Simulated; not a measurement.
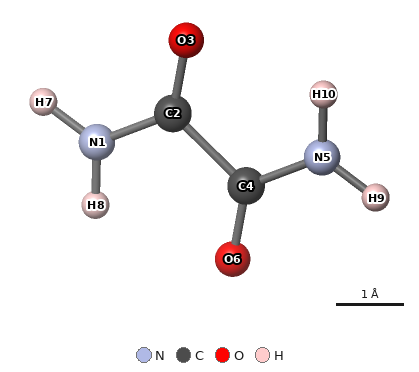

The starting structure (ball-and-stick view, seen at a tilt; atoms are numbered from 1 in the order of the input). Bond lengths as drawn: C–C 1.54 Å, C–N 1.34 Å, C–O 1.21 Å and H–N 1.00 to 1.01 Å.

# Geometry relaxation, with input and output: C2H4N2O2

- system: C2H4N2O2 (oxamide)
- method: HF/3-21G, RHF

The geometry comes from this level: PBE0-D4/def2-TZVP. Figures and captions count atoms from 1; the log counts them from 0 in places.

Input:
```yaml
basis:
  gaussian:
    orbitals: 3-21G.json
crystal:
  periodic: [false, false, false]
  atoms:
    - {symbol: "N", position_ang: [-0.153070, -1.753170, -0.204930]}
    - {symbol: C, position_ang: [0.489860, -0.586440, -0.099470]}
    - {symbol: O, position_ang: [1.691220, -0.413040, -0.146960]}
    - {symbol: C, position_ang: [-0.489870, 0.586440, 0.099420]}
    - {symbol: "N", position_ang: [0.153080, 1.753140, 0.205140]}
    - {symbol: O, position_ang: [-1.691240, 0.413070, 0.146690]}
    - {symbol: H, position_ang: [0.360830, -2.605300, -0.338200]}
    - {symbol: H, position_ang: [-1.158670, -1.745250, -0.146670]}
    - {symbol: H, position_ang: [-0.360840, 2.605290, 0.338200]}
    - {symbol: H, position_ang: [1.158680, 1.745240, 0.146770]}
hamiltonian:
  xc: hf
relax:
  f_tol: 0.002
output:
  orbitals: {seedname: orbitals}
```

Run as:
```bash
dft run in.yaml --threads 1 --pin off --max-ram 3480MiB --events-out events.jsonl --progress --plain --runs-dir runs
```

The program's output:
```
The last accepted step is kept in runs//last_step.txt (removed where the run ends without a failure and the disk answers)
Functional definition: HF
  name "HF"
  exchange = exact_x
  correlation = 0
834 factors; integrals over basis functions are off by at most 3.2e-4 eV
mean field evaluation 1: about -9106.2353 eV, gradient 5.0e1 eV
mean field evaluation 2: about -9106.4965 eV, gradient 5.0e1 eV
mean field evaluation 4: about -9111.5409 eV, gradient 3.7e0 eV
mean field evaluation 8: about -9111.6219 eV, gradient 6.2e-1 eV
mean field -9111.62609537 eV, -334.8460829229 hartree, gradient 4.2e-5 eV, S^2 0.000000; 0 other end points of the search recorded, 0 dependent functions left out
the calculation of the forces begins
reference -9111.62609537 eV, -334.8460829229 hartree; 23, 23 occupied and 39, 39 virtual orbitals, 834 factors
relax step   1: F+E_penalty+E_count = -9111.62609537 eV  Δ(F+E_penalty+E_count) = +0.000e0 eV  max|allowed force component| = 4.295e-1 eV/Å  Δτ_max = 0.0000 Å  (40 SCF iters, accepted)
these checks for a lower state are left out or cut short: starts, cluster_reference, orbital_swaps, neighbouring_geometries, increment
834 factors; integrals over basis functions are off by at most 3.3e-4 eV
mean field evaluation 16: about -9111.2780 eV, gradient 6.2e-3 eV
mean field -9111.64010332 eV, -334.8465977054 hartree, gradient 4.7e-5 eV, S^2 0.000000; 0 other end points of the search recorded, 0 dependent functions left out
the calculation of the forces begins
reference -9111.64010332 eV, -334.8465977054 hartree; 23, 23 occupied and 39, 39 virtual orbitals, 834 factors
relax step   2: F+E_penalty+E_count = -9111.64010332 eV  Δ(F+E_penalty+E_count) = -1.401e-2 eV  max|allowed force component| = 1.458e-1 eV/Å  Δτ_max = 0.0110 Å  (37 SCF iters, accepted)
these checks for a lower state are left out or cut short: starts, cluster_reference, orbital_swaps, neighbouring_geometries, increment
834 factors; integrals over basis functions are off by at most 3.3e-4 eV
mean field -9111.64169458 eV, -334.8466561831 hartree, gradient 4.7e-5 eV, S^2 0.000000; 0 other end points of the search recorded, 0 dependent functions left out
the calculation of the forces begins
reference -9111.64169458 eV, -334.8466561831 hartree; 23, 23 occupied and 39, 39 virtual orbitals, 834 factors
relax step   3: F+E_penalty+E_count = -9111.64169458 eV  Δ(F+E_penalty+E_count) = -1.591e-3 eV  max|allowed force component| = 4.710e-2 eV/Å  Δτ_max = 0.0048 Å  (38 SCF iters, accepted)
these checks for a lower state are left out or cut short: starts, cluster_reference, orbital_swaps, neighbouring_geometries, increment
834 factors; integrals over basis functions are off by at most 3.3e-4 eV
mean field evaluation 32: about -9111.6417 eV, gradient 1.5e-3 eV
mean field -9111.64175096 eV, -334.8466582553 hartree, gradient 4.7e-5 eV, S^2 0.000000; 0 other end points of the search recorded, 0 dependent functions left out
the calculation of the forces begins
reference -9111.64175096 eV, -334.8466582553 hartree; 23, 23 occupied and 39, 39 virtual orbitals, 834 factors
relax step   4: F+E_penalty+E_count = -9111.64175096 eV  Δ(F+E_penalty+E_count) = -5.639e-5 eV  max|allowed force component| = 1.758e-2 eV/Å  Δτ_max = 0.0015 Å  (37 SCF iters, accepted)
these checks for a lower state are left out or cut short: starts, cluster_reference, orbital_swaps, neighbouring_geometries, increment
834 factors; integrals over basis functions are off by at most 3.3e-4 eV
mean field -9111.64177373 eV, -334.8466590919 hartree, gradient 4.8e-5 eV, S^2 0.000000; 0 other end points of the search recorded, 0 dependent functions left out
the calculation of the forces begins
reference -9111.64177373 eV, -334.8466590919 hartree; 23, 23 occupied and 39, 39 virtual orbitals, 834 factors
relax step   5: F+E_penalty+E_count = -9111.64177373 eV  Δ(F+E_penalty+E_count) = -2.277e-5 eV  max|allowed force component| = 8.347e-3 eV/Å  Δτ_max = 0.0008 Å  (35 SCF iters, accepted)
these checks for a lower state are left out or cut short: starts, cluster_reference, orbital_swaps, neighbouring_geometries, increment
834 factors; integrals over basis functions are off by at most 3.3e-4 eV
mean field -9111.64177662 eV, -334.8466591981 hartree, gradient 4.8e-5 eV, S^2 0.000000; 0 other end points of the search recorded, 0 dependent functions left out
the calculation of the forces begins
reference -9111.64177662 eV, -334.8466591981 hartree; 23, 23 occupied and 39, 39 virtual orbitals, 834 factors
relax step   6: F+E_penalty+E_count = -9111.64177662 eV  Δ(F+E_penalty+E_count) = -2.890e-6 eV  max|allowed force component| = 2.627e-3 eV/Å  Δτ_max = 0.0003 Å  (36 SCF iters, accepted)
these checks for a lower state are left out or cut short: starts, cluster_reference, orbital_swaps, neighbouring_geometries, increment
834 factors; integrals over basis functions are off by at most 3.3e-4 eV
mean field -9111.64177725 eV, -334.8466592211 hartree, gradient 4.8e-5 eV, S^2 0.000000; 0 other end points of the search recorded, 0 dependent functions left out
the calculation of the forces begins
reference -9111.64177725 eV, -334.8466592211 hartree; 23, 23 occupied and 39, 39 virtual orbitals, 834 factors
relax step   7: F+E_penalty+E_count = -9111.64177725 eV  Δ(F+E_penalty+E_count) = -6.259e-7 eV  max|allowed force component| = 1.516e-3 eV/Å  Δτ_max = 0.0003 Å  (37 SCF iters, accepted)
834 factors; integrals over basis functions are off by at most 3.3e-4 eV
mean field evaluation 64: about -9106.2396 eV, gradient 5.0e1 eV
```

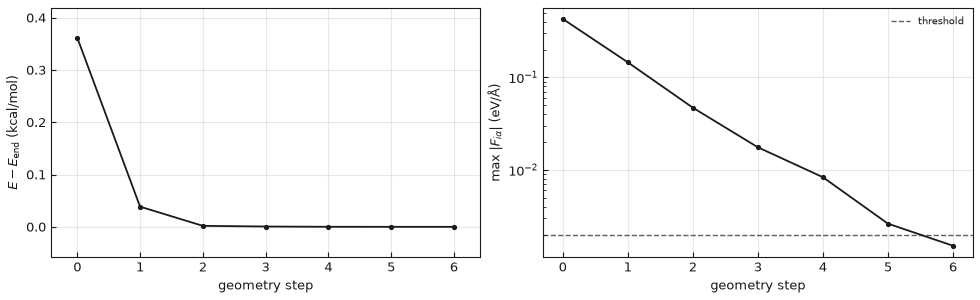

Progress of the relaxation, step by step (the first geometry is step 0 here and step 1 in the log).

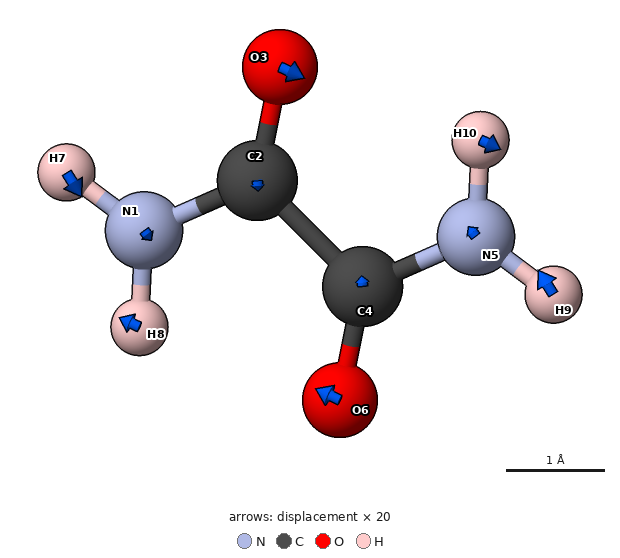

The starting structure with the displacements as blue arrows, magnified 20 times (ball-and-stick view, seen at a tilt). The two geometries are laid on each other by the best rigid fit. Over 6 geometry steps the energy falls by 0.36 kcal/mol. The largest force component goes from 0.43 to 0.0015 eV/Å. The largest moves after the best rigid fit, 0.015 Å, are those of H7 and H9. Largest moves by element: H 0.015 Å, O 0.015 Å, N 0.007 Å, C 0.006 Å. Among the contacts that change: N1–H8 1.007 → 0.998 Å, C2–C4 1.541 → 1.532 Å, N1–H7 1.004 → 0.996 Å. (Atoms are counted from 1 in the order of the input.)

```
mean field -9111.64177725 eV, -334.8466592211 hartree, gradient 4.8e-5 eV, S^2 0.000000; 1 other end points of the search recorded, 0 dependent functions left out
the calculation of the forces begins
reference -9111.64177725 eV, -334.8466592211 hartree; 23, 23 occupied and 39, 39 virtual orbitals, 834 factors
Total energy: -9111.64177725 eV, -334.8466592211 hartree
Atom 0 at    -0.158201    -1.748589    -0.204171 Å, force     0.000586     0.000651    -0.000400 eV/Å
Atom 1 at     0.483958    -0.585589    -0.099055 Å, force    -0.000860    -0.000589     0.001516 eV/Å
Atom 2 at     1.686531    -0.399270    -0.144863 Å, force     0.000551    -0.000148    -0.000550 eV/Å
Atom 3 at    -0.483964     0.585590     0.099018 Å, force     0.000886     0.000534    -0.001076 eV/Å
Atom 4 at     0.158198     1.748584     0.204181 Å, force    -0.000604    -0.000614     0.000101 eV/Å
Atom 5 at    -1.686535     0.399265     0.144867 Å, force    -0.000565     0.000177     0.000315 eV/Å
Atom 6 at     0.348541    -2.596180    -0.336363 Å, force     0.000000    -0.000026    -0.000054 eV/Å
Atom 7 at    -1.154771    -1.756662    -0.148353 Å, force    -0.000173    -0.000183     0.000051 eV/Å
Atom 8 at    -0.348542     2.596169     0.336414 Å, force     0.000001     0.000026     0.000058 eV/Å
Atom 9 at     1.154765     1.756662     0.148316 Å, force     0.000179     0.000172     0.000037 eV/Å
Dipole moment:    -0.000001     0.000003    -0.000025 e Å
```

Trajectory as extended XYZ (Å, eV, eV/Å), 7 frames, from step=1 to step=7:
```
10
Properties=species:S:1:pos:R:3:forces:R:3 step=1 energy=-9111.62609
N    -0.1531   -1.7532   -0.2049   -0.2638   0.0157   0.0165
C     0.4899   -0.5864   -0.0995   -0.3788  -0.2776  -0.0122
O     1.6912   -0.4130   -0.1470    0.1667   0.2402   0.0199
C    -0.4899    0.5864    0.0994    0.3793   0.2777   0.0123
N     0.1531    1.7531    0.2051    0.2639  -0.0157  -0.0176
O    -1.6912    0.4131    0.1467   -0.1669  -0.2402  -0.0197
H     0.3608   -2.6053   -0.3382   -0.2647   0.3010   0.0519
H    -1.1587   -1.7452   -0.1467    0.4292  -0.1553  -0.0432
H    -0.3608    2.6053    0.3382    0.2647  -0.3010  -0.0515
H     1.1587    1.7452    0.1468   -0.4295   0.1552   0.0436
10
Properties=species:S:1:pos:R:3:forces:R:3 step=2 energy=-9111.64010
N    -0.1570   -1.7509   -0.2045   -0.0244   0.1362   0.0179
C     0.4861   -0.5858   -0.0992   -0.1457  -0.1230  -0.0068
O     1.6881   -0.4030   -0.1455    0.0458   0.0694   0.0060
C    -0.4861    0.5858    0.0991    0.1458   0.1231   0.0068
N     0.1570    1.7509    0.2046    0.0243  -0.1362  -0.0181
O    -1.6882    0.4030    0.1453   -0.0458  -0.0695  -0.0058
H     0.3527   -2.5980   -0.3368   -0.0707   0.0332   0.0081
H    -1.1555   -1.7510   -0.1475    0.0919  -0.0731  -0.0142
H    -0.3527    2.5980    0.3369    0.0707  -0.0332  -0.0080
H     1.1556    1.7510    0.1477   -0.0919   0.0731   0.0141
10
Properties=species:S:1:pos:R:3:forces:R:3 step=3 energy=-9111.64170
N    -0.1585   -1.7487   -0.2041    0.0298   0.0471   0.0038
C     0.4840   -0.5855   -0.0990   -0.0117  -0.0116  -0.0003
O     1.6864   -0.3986   -0.1448    0.0087  -0.0050  -0.0012
C    -0.4840    0.5855    0.0990    0.0117   0.0116   0.0006
N     0.1585    1.7487    0.2042   -0.0299  -0.0471  -0.0041
O    -1.6864    0.3986    0.1447   -0.0087   0.0050   0.0011
H     0.3492   -2.5955   -0.3363   -0.0101  -0.0158  -0.0014
H    -1.1548   -1.7545   -0.1481   -0.0108  -0.0203  -0.0018
H    -0.3492    2.5955    0.3364    0.0101   0.0158   0.0014
H     1.1548    1.7545    0.1481    0.0109   0.0203   0.0019
10
Properties=species:S:1:pos:R:3:forces:R:3 step=4 energy=-9111.64175
N    -0.1578   -1.7480   -0.2041   -0.0113  -0.0033   0.0004
C     0.4846   -0.5852   -0.0990   -0.0176  -0.0061  -0.0003
O     1.6871   -0.3985   -0.1448    0.0001   0.0013   0.0003
C    -0.4846    0.5852    0.0990    0.0176   0.0062   0.0000
N     0.1578    1.7480    0.2041    0.0114   0.0033  -0.0003
O    -1.6871    0.3985    0.1448   -0.0001  -0.0014  -0.0002
H     0.3478   -2.5960   -0.3364    0.0097  -0.0074  -0.0014
H    -1.1545   -1.7554   -0.1481    0.0048   0.0007  -0.0003
H    -0.3478    2.5960    0.3363   -0.0097   0.0074   0.0015
H     1.1545    1.7554    0.1482   -0.0048  -0.0007   0.0001
10
Properties=species:S:1:pos:R:3:forces:R:3 step=5 energy=-9111.64177
N    -0.1580   -1.7486   -0.2042   -0.0043   0.0002   0.0001
C     0.4841   -0.5857   -0.0990    0.0083   0.0081   0.0009
O     1.6867   -0.3990   -0.1449   -0.0068  -0.0023   0.0000
C    -0.4841    0.5857    0.0990   -0.0083  -0.0081  -0.0007
N     0.1580    1.7486    0.2042    0.0043  -0.0001  -0.0003
O    -1.6867    0.3990    0.1448    0.0068   0.0023  -0.0001
H     0.3484   -2.5964   -0.3364    0.0010   0.0008   0.0000
H    -1.1546   -1.7562   -0.1483   -0.0001  -0.0023  -0.0002
H    -0.3484    2.5964    0.3365   -0.0010  -0.0007  -0.0001
H     1.1546    1.7562    0.1483    0.0001   0.0023   0.0003
10
Properties=species:S:1:pos:R:3:forces:R:3 step=6 energy=-9111.64178
N    -0.1581   -1.7486   -0.2042   -0.0010   0.0003   0.0003
C     0.4840   -0.5856   -0.0990    0.0002   0.0026  -0.0003
O     1.6865   -0.3991   -0.1449    0.0009  -0.0013   0.0000
C    -0.4840    0.5856    0.0990   -0.0002  -0.0026   0.0000
N     0.1581    1.7486    0.2042    0.0010  -0.0004  -0.0001
O    -1.6866    0.3991    0.1448   -0.0009   0.0013   0.0002
H     0.3485   -2.5962   -0.3364    0.0001   0.0005   0.0001
H    -1.1547   -1.7564   -0.1483    0.0002  -0.0012  -0.0002
H    -0.3485    2.5962    0.3364   -0.0001  -0.0005  -0.0001
H     1.1547    1.7564    0.1483   -0.0002   0.0012   0.0001
10
Properties=species:S:1:pos:R:3:forces:R:3 step=7 energy=-9111.64178
N    -0.1582   -1.7486   -0.2042    0.0006   0.0007  -0.0004
C     0.4840   -0.5856   -0.0991   -0.0009  -0.0006   0.0015
O     1.6865   -0.3993   -0.1449    0.0006  -0.0001  -0.0006
C    -0.4840    0.5856    0.0990    0.0009   0.0005  -0.0011
N     0.1582    1.7486    0.2042   -0.0006  -0.0006   0.0001
O    -1.6865    0.3993    0.1449   -0.0006   0.0002   0.0003
H     0.3485   -2.5962   -0.3364    0.0000   0.0000  -0.0001
H    -1.1548   -1.7567   -0.1484   -0.0002  -0.0002   0.0001
H    -0.3485    2.5962    0.3364    0.0000   0.0000   0.0001
H     1.1548    1.7567    0.1483    0.0002   0.0002   0.0000
```

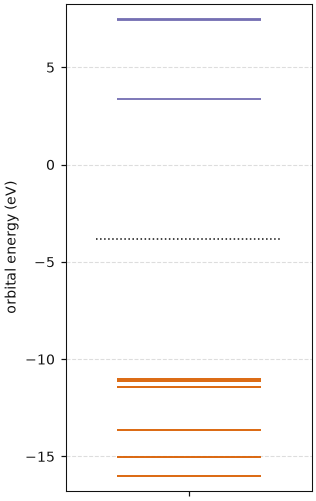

Orbital energies near the frontier; the dotted line parts filled from empty levels, and levels within 0.02 eV of each other stand side by side. Highest filled −11.01 eV, lowest empty 3.38 eV, 14.39 eV apart.

Key numbers:

| quantity | value |
| --- | --- |
| outcome | converged |
| total energy | −334.846659 hartree |
| basis functions | 62 |
| largest force | 0.002 eV/Å |
| SCF solution under orbital rotations | stable |
| HOMO | −11.01 eV |
| LUMO | 3.38 eV |
| dipole moment | 0.00 D |
| hardware | 1 thread of Arm Neoverse V2, 24 GiB of memory available, shared host |
| wall time | 7.5 s |
| peak memory | 0.12 GiB |
